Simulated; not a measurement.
# Sn3GeO: one candidate of a structure search

Where does this trial cell of Sn3GeO go when cell and atoms are let free?

Program: an electronic-structure code. Level of theory: DFT PBE, scalar-relativistic, plane waves, PAW. These are calculated values, not measurements.

### 1 The structure to begin with

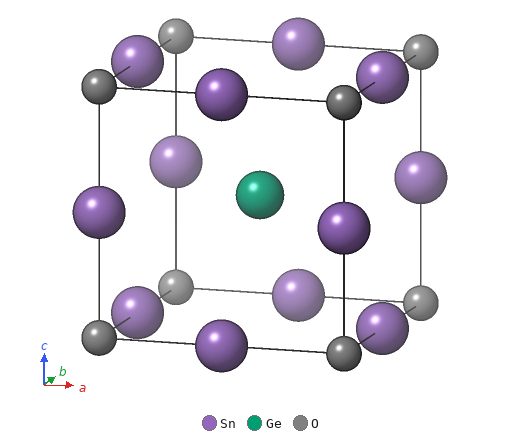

The starting structure, seen slightly off an axis (tin purple, germanium teal, oxygen grey). Atoms on the faces are drawn again on the opposite ones.

As a file:

```
Sn Ge O
1.0
     5.62590    0.00000    0.00000
     0.00000    5.62590    0.00000
     0.00000    0.00000    5.62590
Sn Ge O
3 1 1
Direct
  0.50000 0.00000 0.00000
  0.00000 0.50000 0.00000
  0.00000 0.00000 0.50000
  0.50000 0.50000 0.50000
  0.00000 0.00000 0.00000
```

The cell is invented: random cell by space group and Wyckoff sites (Pm-3m, No. 221). The dimensions are guesses.

### 2 A first look at the guess

input.yaml reads:

```yaml
crystal:
  lattice:
    - [5.62590106, 0.0, 0.0]
    - [0.0, 5.62590106, 0.0]
    - [0.0, 0.0, 5.62590106]
  atoms:
    - { symbol: Sn, position: [0.5, 0.0, 0.0] }
    - { symbol: Sn, position: [0.0, 0.5, 0.0] }
    - { symbol: Sn, position: [0.0, 0.0, 0.5] }
    - { symbol: Ge, position: [0.5, 0.5, 0.5] }
    - { symbol: O, position: [0.0, 0.0, 0.0] }
basis:
  ecutwfc: 420
kpoints:
  mp_grid: { grid: [4, 4, 4] }
hamiltonian:
  xc: pbe
scf:
  occupations: { method: gaussian, width: 0.1 }
  lower_state_search: "off"
output:
  forces: true
  stress: true
  eigenvalues: true
```

Run with:

```
$ dft run input.yaml --threads 1 --pin off --max-ram 2560MiB --backend cpu --events-out ev --progress --plain --runs-dir out
```

Log, cut to the lines that bear on the results:

```text
Warning: RAYON_NUM_THREADS=1 ignored (pool sized by the plan → 1); use --threads N
[...]
Pseudopotentials: kind: paw
Pseudopotential: Sn, paw, valence charge 14, recommended cutoff 420 eV (normal), Sn.paw
Pseudopotential: Ge, paw, valence charge 14, recommended cutoff 420 eV (normal), Ge.paw
Pseudopotential: O, paw, valence charge 6, recommended cutoff 420 eV (normal), O.paw
Functional definition: PBE
[...]
Crystal: 5 atoms, lattice volume = 178.064 Å³
Basis set: ecut = 420 eV, 3431 PW (Γ), exchange–correlation on 80×80×80 points (8 copies of the dense FFT grid, shifted against one another)
Bands: 38, of which v1, the nominal top of the filled ones, is band 31 counted from 1 (30 counted from 0)
Symmetry: 48 space group operations
[...]
SCF converged after 7 iterations
Free energy (F): -22930.447120 eV
[...]
E sigma→0 (E₀):  -22930.443806 eV
Entropy (-TS):   -0.006629 eV (-1.326 meV/atom)
Fermi energy:    4.781447 eV
[...]
--- Forces (eV/Å), atoms counted from 1 ---
  atom   1  Sn     0.00000000    -0.00000000     0.00000000
  atom   2  Sn     0.00000000     0.00000000    -0.00000000
  atom   3  Sn     0.00000000     0.00000000     0.00000000
  atom   4  Ge     0.00000000     0.00000000     0.00000000
  atom   5  O     -0.00000000    -0.00000000    -0.00000000
[...]
--- Stress (GPa, compression-positive) ---
       -9.973374       0.000000       0.000000
        0.000000      -9.973374       0.000000
        0.000000      -0.000000      -9.973374
  P = ⅓ Tr σ = -9.9734 GPa (-99.734 kbar)
--- Band table (eV; the first three rows and the last of 10) ---
[...]
```

It took 7.2 s on 1 thread of Intel Xeon at 2.50GHz (Skylake/Cascade Lake), shared host; peak memory 0.44 GiB.

The probe gives pressure -10.0 GPa, largest force 0.00 eV/Å, gap on this mesh none (metal). A cheap, loose relaxation comes first.

(Part 1 of 3 ends here.)
